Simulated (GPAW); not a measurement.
Property calculation of PH$_{3}$O (charge −3)

- system: PH$_{3}$O, charge −3
- method: OLYP/plane waves, scalar-relativistic datasets (GPAW 26.7.0)

Some settings of this run were made unusual or wrong on purpose. The geometry comes from this level: GFN2-xTB.

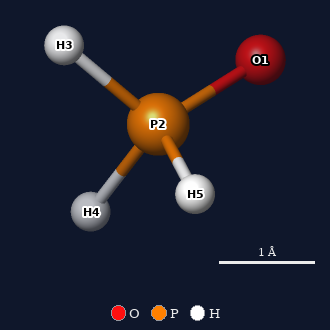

**Figure 1.** The structure (ball-and-stick view, seen at a tilt; atoms are numbered from 1 in the order of the input). Bond lengths as drawn: H–P 1.39 Å and O–P 1.45 Å.

What the run reported

```csv
quantity,value
outcome,converged
energy relative to the program's reference atoms,−14.9683 eV
largest force,3.221 eV/Å
hardware,"1 thread of Arm Neoverse V2, 24 GiB of memory available, shared host"
wall time,34 s
peak memory,0.53 GiB
```

Some settings of this run were drawn to be unusual or wrong (charge set to -3). It converged; results that depend on the unusual settings are not reference values. Further notes kept with the run: datasets made with stock radii, not tested.

The input (sp.py)
```python
from ase import Atoms
from gpaw import GPAW, PW, setup_paths
from gpaw.atom.configurations import parameters
from gpaw.atom.generator import Generator

# Set up the molecule
atoms = Atoms("OPHHH",
    positions=[[ -1.381960,  -0.328270,   0.532950],
               [ -0.058510,  -0.014650,   0.022530],
               [  0.807060,   0.564860,   0.939400],
               [  0.663660,  -1.098320,  -0.454890],
               [ -0.030250,   0.876380,  -1.039990]])
atoms.set_cell([13.0, 13.0, 13.0])
atoms.center()

# Generate the setups first
for symbol in ["H", "O", "P"]:
    Generator(symbol, xcname="GGA_X_OPTX+GGA_C_LYP", scalarrel=True, nofiles=True, txt=None).run(**parameters[symbol])
setup_paths.insert(0, ".")

# GPAW settings
gpaw_calc = GPAW(mode={"name": "pw", "ecut": 400},
                 xc="GGA_X_OPTX+GGA_C_LYP",
                 charge=-3,
                 maxiter=62,
                 txt="-")
atoms.calc = gpaw_calc

energy = atoms.get_potential_energy()
print(f"Energy = {energy:.5f} eV")
forces = atoms.get_forces()
print("Forces (eV/Ang)")
for symbol, f in zip(atoms.symbols, forces):
    print(f'{symbol:2} {f[0]:9.4f} {f[1]:9.4f} {f[2]:9.4f}')
homo, lumo = gpaw_calc.get_homo_lumo()
print(f"HOMO = {homo:.3f} eV")
print(f"LUMO = {lumo:.3f} eV")
print(f"Gap: {lumo - homo:.3f} eV")
```

Launched with:
```bash
python3 -u sp.py | tee sp.out
```

The program's output
```
__  _  _
 | _ |_)|_||  |
 |__||  | ||/\| - 26.7.0

units:  Angstrom and eV
cores:  1
OpenMP: False

Versions:
  Python: 3.12.14
  ASE:    3.29.0
  Numpy:  2.5.5
  Scipy:  1.18.1
  Libxc:  7.0.0

        _gpaw.cpython-312-aarch64-linux-gnu.so

Input parameters:
  mode=PW(ecut=400),
  charge=-3,
  maxiter=62,
  xc=XC(name='GGA_X_OPTX+GGA_C_LYP')

Diagonalizing LCAO Hamiltonian
Converting LCAO to pw mode
         .-------------------------------.
        /|                               |
       / |                               |
      /  |                               |
     /   |                               |
    /    |                               |
   /     |                               |
  /      |                               |
 *       |                               |
 |       |                               |
 |       |              H                |
 |       |        O                      |
 |       |            P                  |
 |       |            HH                 |
 |       |                               |
 |       |                               |
 |       .-------------------------------.
 |      /                               /
 |     /                               /
 |    /                               /
 |   /                               /
 |  /                               /
 | /                               /
 |/                               /
 *-------------------------------*

Atoms  # Å, Bohr magnetons
|   | symbol |        x |        y |        z |    initial magnetic moments |
|---|--------|----------|----------|----------|-----------------------------|
| 0 |      O | 5.405490 | 6.282700 | 7.083245 | ( 0.0000,  0.0000,  0.0000) |
| 1 |      P | 6.728940 | 6.596320 | 6.572825 | ( 0.0000,  0.0000,  0.0000) |
| 2 |      H | 7.594510 | 7.175830 | 7.489695 | ( 0.0000,  0.0000,  0.0000) |
| 3 |      H | 7.451110 | 5.512650 | 6.095405 | ( 0.0000,  0.0000,  0.0000) |
| 4 |      H | 6.757200 | 7.487350 | 5.510305 | ( 0.0000,  0.0000,  0.0000) |

Unit cell  # Å
| periodic |         x |         y |         z |   lengths |    angles |
|----------|-----------|-----------|-----------|-----------|-----------|
|       no | 13.000000 |  0.000000 |  0.000000 | 13.000000 | 90.000000 |
|       no |  0.000000 | 13.000000 |  0.000000 | 13.000000 | 90.000000 |
|       no |  0.000000 |  0.000000 | 13.000000 | 13.000000 | 90.000000 |

Number of symmetries: 1
Symmetry operations  # r_c * U_cc + t_c -> r_c
|   | kind |            matrix            |
|---|------|------------------------------|
| 0 |  E   |  1, 0, 0,  0, 1, 0,  0, 0, 1 |

BZ-sampling:
  Number of BZ points: 1
  Number of IBZ points: 1

  Monkhorst-Pack size: [1, 1, 1]
  Monkhorst-Pack shift: [0, 0, 0]

K-points  # in reciprocal-cell coordinates
|   |                                coordinates |     weight |
|---|--------------------------------------------|------------|
| 0 | (  0.00000000,   0.00000000,   0.00000000) | 1.00000000 |

Plane wave coefficients: 19924
Cutoff: 400.0 eV

Spin-components: 1 (collinear spins)
Bands:           11
Projectors:      19
Spin-degeneracy: 2
Datatype:        float64

  Storage: CPU
  Wave functions: 3_506_624 bytes (3_506_624 per core)
  Projectors: 8_607_168 bytes (8_607_168 per core)

Parallelization:
  kpt:    1
  domain: 1
  band:   1

Density:
  Valence electrons: 14.0
  Components: 1
  Grid points: [60 60 60]
  Charge: -3.0  # |e|

Potential:
  Grid points: [60 60 60]

species:
  O:
    name:    Oxygen
    Z:       8.0
    valence: 6
    core:    2
    charge:  0.0  # [|e|]
    file:    O.GGA_X_OPTX+GGA_C_LYP
    compensation charges:
      type: gauss
      rc: 0.21  # [Å]
      lmax: 2
    cutoffs:
      filter: 1.17  # [Å]
      core: 0.83  # [Å]
    projectors
    | kind |    occ | energy [eV] | rcut [Å] |
    |------|--------|-------------|----------|
    |   2s |  2.000 |     -24.147 |    0.688 |
    |   2p |  4.000 |      -8.970 |    0.598 |
    |    s |        |       3.065 |    0.688 |
    |    p |        |      18.241 |    0.598 |
    |    d |        |       0.000 |    0.619 |

    Using partial waves for O as LCAO basis

  P:
    name:    Phosphorus
    Z:       15.0
    valence: 5
    core:    10
    charge:  0.0  # [|e|]
    file:    P.GGA_X_OPTX+GGA_C_LYP
    compensation charges:
      type: gauss
      rc: 0.30  # [Å]
      lmax: 2
    cutoffs:
      filter: 1.69  # [Å]
      core: 1.81  # [Å]
    projectors
    | kind |    occ | energy [eV] | rcut [Å] |
    |------|--------|-------------|----------|
    |   3s |  2.000 |     -13.857 |    0.953 |
    |   3p |  3.000 |      -5.382 |    0.953 |
    |    s |        |      13.354 |    0.953 |
    |    p |        |      21.830 |    0.953 |
    |    d |        |       0.000 |    0.953 |

    Using partial waves for P as LCAO basis

  H:
    name:    Hydrogen
    Z:       1.0
    valence: 1
    core:    0
    charge:  0.0  # [|e|]
    file:    H.GGA_X_OPTX+GGA_C_LYP
    compensation charges:
      type: gauss
      rc: 0.15  # [Å]
      lmax: 2
    cutoffs:
      filter: 0.85  # [Å]
      core: 0.53  # [Å]
    projectors
    | kind |    occ | energy [eV] | rcut [Å] |
    |------|--------|-------------|----------|
    |   1s |  1.000 |      -6.487 |    0.476 |
    |    s |        |      20.724 |    0.476 |
    |    p |        |       0.000 |    0.476 |

    Using partial waves for H as LCAO basis

Reference energy: -11387.881676  # eV

eigensolver:
  PPCG
  Converge bands: occupied
  niter=2

density mixing:
  MSR1-Mixer
  Pratt-step length: 0.05
  Maximum mixing coefficient: 0.75
  Old densities: 10
  SVD Regularization: 0.005
  Good broyden scale: 1.0
  Trust region scale: 1.0
  Backstep threshold: 4.0
  History deletion threshold: 6.0
  Fourier metric: weight=20.0, sigma=0.015

occupation numbers:
  # Zero width

poisson solver:
  ecut: 3200.0  # eV
  # using Gaussian-shaped compensation charge: e^(-alpha r^2)
  alpha: 0.07630644925206446   # bohr^-2
xc functional:
  name: GGA_X_OPTX+GGA_C_LYP with 2 nearest neighbor stencil

Initialization done in: 1.007 s

convergence criteria:
- Maximum [total energy] change in last 3 cyles: 0.0005 eV / valence electron
- Maximum integral of absolute [dens]ity change: 0.0001 electrons / valence electron
- Maximum integral of absolute [eigenst]ate change: 4e-08 eV^2 / valence electron
maximum number of iterations: 62

SCF iterations
|iter     |     time |      energy | eigst |  dens |
|---------|----------|-------------|-------|-------|
|iter:   1| 00:00:02 |  -23.916715 | +1.69 |       |
|iter:   2| 00:00:02 |  -47.152804 | +1.44 | -0.13 |
|iter:   3| 00:00:03 |-217682.245191 | +6.57 | +0.08 |
|iter:   4| 00:00:04 | -283.838402 | +2.14 | +1.46 |
|iter:   5| 00:00:05 |  -65.211688 | +1.17 | +0.14 |
|iter:   6| 00:00:06 |    1.905762 | +1.13 | -0.09 |
|iter:   7| 00:00:06 |  -10.187046 | +0.61 | -0.54 |
|iter:   8| 00:00:07 |  -18.012690 | +0.10 | -0.57 |
|iter:   9| 00:00:08 |  -17.576066 | -0.56 | -0.31 |
|iter:  10| 00:00:09 |  -17.319144 | -1.39 | -0.42 |
|iter:  11| 00:00:10 |  -15.807067 | -1.81 | -0.51 |
|iter:  12| 00:00:10 |  -15.728552 | -1.14 | -0.74 |
|iter:  13| 00:00:11 |  -16.294256 | -1.25 | -0.56 |
|iter:  14| 00:00:12 |  -15.536232 | -1.05 | -0.48 |
|iter:  15| 00:00:13 |  -15.649228 | -1.19 | -0.64 |
|iter:  16| 00:00:14 |  -15.618724 | -1.83 | -0.52 |
|iter:  17| 00:00:15 |  -15.015888 | -1.08 | -0.59 |
|iter:  18| 00:00:15 |  -14.990573 | -1.77 | -0.96 |
|iter:  19| 00:00:16 |  -14.966850 | -2.33 | -1.12 |
|iter:  20| 00:00:17 |  -14.956113 | -2.33 | -1.40 |
|iter:  21| 00:00:18 |  -14.961583 | -2.98 | -1.79 |
|iter:  22| 00:00:19 |  -14.965175 | -2.80 | -1.99 |
|iter:  23| 00:00:20 |  -14.966607c| -3.50 | -2.26 |
|iter:  24| 00:00:20 |  -14.967594c| -3.93 | -2.51 |
|iter:  25| 00:00:21 |  -14.968029c| -4.11 | -2.75 |
|iter:  26| 00:00:22 |  -14.968151c| -4.41 | -3.01 |
|iter:  27| 00:00:23 |  -14.968258c| -4.56 | -3.27 |
|iter:  28| 00:00:24 |  -14.968292c| -4.69 | -3.47 |
|iter:  29| 00:00:24 |  -14.968302c| -5.32 | -3.62 |
|iter:  30| 00:00:25 |  -14.968304c| -5.87 | -3.70 |
|iter:  31| 00:00:26 |  -14.968313c| -5.74 | -3.79 |
|iter:  32| 00:00:27 |  -14.968316c| -5.72 | -3.91 |
|iter:  33| 00:00:28 |  -14.968317c| -6.25 | -4.06c|
|iter:  34| 00:00:29 |  -14.968318c| -6.19 | -4.08c|
|iter:  35| 00:00:29 |  -14.968319c| -6.45 | -4.19c|
|iter:  36| 00:00:30 |  -14.968319c| -6.55 | -4.34c|
|iter:  37| 00:00:31 |  -14.968320c| -6.57 | -4.40c|
|iter:  38| 00:00:32 |  -14.968320c| -7.10 | -4.56c|
|iter:  39| 00:00:33 |  -14.968320c| -7.65c| -4.74c|

Converged in 39 steps
SCF loop duration: 31.447 s (0.806 s/step)
Energy contributions relative to reference atoms: (reference = -11387.881676)

Energy contributions:
  Kinetic:          24.245439
  Coulomb:         -11.487980
  Zero:             -0.178645
  External:          0.000000
  Xc:              -27.547134
  Entropy:           0.000000
  Spinorbit:         0.000000
  ----------------------------
  Free energy:     -14.968320
  Extrapolated:    -14.968320

dipole moment: (-19.483765, -19.561033, -19.397248)  # |e|*Ang

Fermi level: 6.451
Eigenvalues  # (at kpt = [0.000, 0.000, 0.000])
| band index |      eig [eV] | occ [0-2] |
|------------|---------------|-----------|
|          0 |       -16.833 |     2.000 |
|          1 |        -8.050 |     2.000 |
|          2 |        -2.942 |     2.000 |
|          3 |        -2.931 |     2.000 |
|          4 |        -1.322 |     2.000 |
|          5 |         1.203 |     2.000 |
|          6 |         1.214 |     2.000 |
|          7 |         5.891 |     2.000 |
|          8 |         6.451 |     1.000 |
|          9 |         6.627 |     0.000 |
|         10 |         6.774 |     0.000 |

Gap: 0.560 eV
Transition (v -> c):
  (s=0, k=0, n=7, [0.00, 0.00, 0.00]) -> (s=0, k=0, n=8, [0.00, 0.00, 0.00])
No difference between direct/indirect transitions
vacuum-level: 7.448  # V
Energy = -14.96832 eV

Forces  # eV/Ang
|        x |        y |        z |
|----------|----------|----------|
| -3.04584 | -0.69065 |  0.78896 |  # O    0
|  1.29819 |  0.35465 | -0.51224 |  # P    1
|  0.72504 |  0.37245 |  0.44744 |  # H    2
|  0.64982 | -0.58363 | -0.36073 |  # H    3
|  0.24289 |  0.56374 | -0.70992 |  # H    4

Force computation time: 0.473  # s
Forces (eV/Ang)
O    -3.0458   -0.6907    0.7890
P     1.2982    0.3546   -0.5122
H     0.7250    0.3725    0.4474
H     0.6498   -0.5836   -0.3607
H     0.2429    0.5637   -0.7099
HOMO = 5.891 eV
LUMO = 6.451 eV
Gap: 0.560 eV
```
